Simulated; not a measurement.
BH3S and related structures: several calculations on one system

**1. Relaxation**

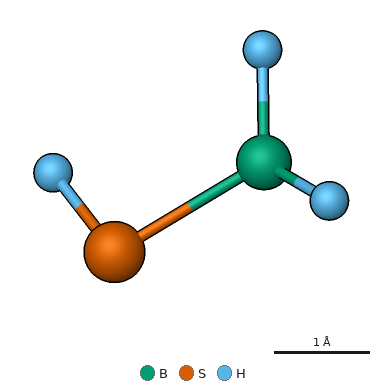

BH₃S, before the relaxation. A ball-and-stick model, seen from a free direction.

Method: RKS PBE0-D4/def2-TZVP.

The input:
```yaml
crystal:
  periodic: [false, false, false]
  atoms:
    - {symbol: B, position_ang: [-0.651765, -0.540288, -0.372441]}
    - {symbol: S, position_ang: [0.835722, -0.661590, -1.454717]}
    - {symbol: H, position_ang: [-0.957798, -1.591906, 0.118717]}
    - {symbol: H, position_ang: [-1.540448, 0.195413, -0.698544]}
    - {symbol: H, position_ang: [0.745105, 0.533563, -2.059398]}
basis:
  gaussian: {orbitals: def2-TZVP}
hamiltonian: {xc: pbe0, dispersion: d4}
relax: {f_tol: 0.005, max_steps: 200}
```

Predict the outcome.

Over 6 geometry steps the energy falls by 34.6 kJ/mol. Largest force component: 2.4 eV/Å at the start, 0.0046 eV/Å at the end. B1 moves most after the best rigid fit: 0.20 Å. Largest moves by element: B 0.20 Å, H 0.09 Å, S 0.07 Å. Near-neighbour distances that change, for instance: B1–S2 1.844 → 1.765 Å, B1–H3 1.200 → 1.192 Å. Among the angles between lasting bonds that change: H3–B1–H4 117.4° → 122.8°, S2–B1–H3 112.8° → 115.8°, S2–B1–H4 118.6° → 121.4°.

History of the run:

```csv
step,"E − E(0), kJ/mol","largest force component, eV/Å"
0,0.00,2.4270
1,-29.23,0.9895
2,-33.22,0.5144
3,-34.18,0.3153
4,-34.35,0.0844
5,-34.45,0.1181
6,-34.59,0.0046
```

Final geometry:

```xyz
5

B    -0.7109   -0.6347   -0.5340
S     0.8326   -0.6387   -1.3896
H    -0.9165   -1.5750    0.1686
H    -1.4881    0.2581   -0.6604
H     0.7138    0.5255   -2.0510
```

The end point in the same view:

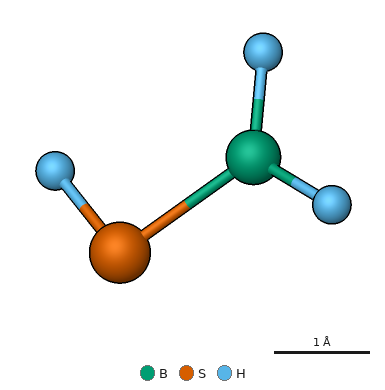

**2. Relaxation**

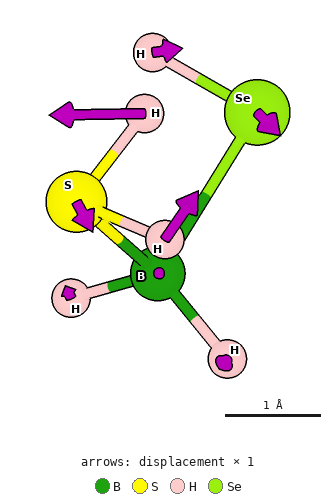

This is a relaxation of BH5SeS (started from a transition state, displaced along its imaginary mode). The starting structure is drawn; purple arrows show the displacements, at their true length. The two geometries are superimposed by the best rigid fit.

The picture is a ball-and-stick view, seen from a free direction.

These are results of RKS PBE0-D4/def2-TZVP, not measurements. Settings: force threshold 0.005 eV/Å; at most 200 steps.

Which element moves most?

Answer. Hydrogen: up to 1.10 Å, against 0.40 Å for selenium.

What happened in the run?

Answer. Over 11 accepted moves (12 points after the start) the energy falls by 13.4 kcal/mol. Largest force component: 2.9 eV/Å at the start, 0.0038 eV/Å at the end. The line search rejected the trial step at point 10 of the run, counted from 0. An H atom moves most after the best rigid fit: 1.10 Å. By element the largest moves are H 1.10 Å, Se 0.40 Å, S 0.39 Å, B 0.09 Å. Near-neighbour distances that change, for instance: H–Se 2.076 → 3.366 Å, H–S 1.284 → 1.345 Å, B–Se 2.064 → 2.007 Å, B–S 2.039 → 2.025 Å. Among the angles between lasting bonds that change: B–S–H 72.4° → 101.1°, S–B–Se 97.1° → 111.3°, S–B–H 108.2° → 100.0°. Among other motions, groups turn about B–S by about 50°.

**3. Reaction**

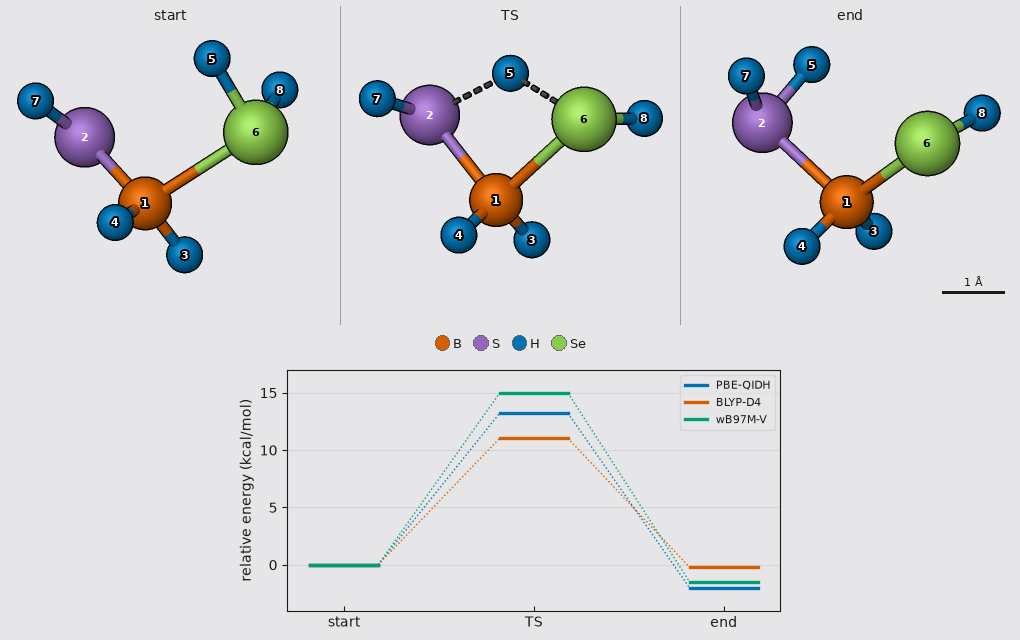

A reaction step of BH5SeS, with its energy diagram. A ball-and-stick model, seen face on. Dashed sticks mark bonds that form or break.

Stationary points at PBE0-D4/def2-TZVP, single-point energies with PBE-QIDH, BLYP-D4, wB97M-V (def2-TZVPP where no basis is named). The energies are electronic, without zero-point or thermal terms, and both ends are the minima reached downhill from the saddle, with any fragments still in contact.

**Describe the step and its energetics.**

From the start over the saddle to the end, a bond forms: S2–H5 (3.45 → 1.71 → 1.35 Å). A bond breaks: H5–Se6 (1.47 → 1.72 → 3.37 Å). Bonds that stay but change much: B1–Se6 (2.29 → 2.16 → 2.01 Å). The saddle has one imaginary mode, 844i cm⁻¹. With PBE-QIDH the barrier is 13.2 kcal/mol from the start and 15.2 kcal/mol from the end, and the end lies 2.0 kcal/mol below the start.

```
   level  barrier from the start (kcal/mol)  barrier from the end (kcal/mol)  the end less the start (kcal/mol)
PBE-QIDH                               13.2                             15.2                               −2.0
 BLYP-D4                               11.0                             11.2                               −0.2
 wB97M-V                               15.0                             16.4                               −1.5
```

Time and hardware: 14 timed runs behind this (inputs of 5 to 8 atoms) took 1.2 to 56 s of wall time each (median 3.9 s), on 4 threads (processor not recorded). Among them: BLYP-D4/def2-TZVPP (3 runs, 8 atoms), 1.2 s each; PBE0-D4/def2-TZVP relaxation (5 atoms), 2.8 s; wB97M-V/def2-TZVPP (3 runs, 8 atoms), 4.7 to 5.5 s each; PBE0-D4/def2-TZVP (8 atoms), 22 s; PBE0-D4/def2-TZVP vibrational analysis (3 runs, 8 atoms), 54 to 56 s each. This isn't a like-for-like benchmark. The program was a development build.
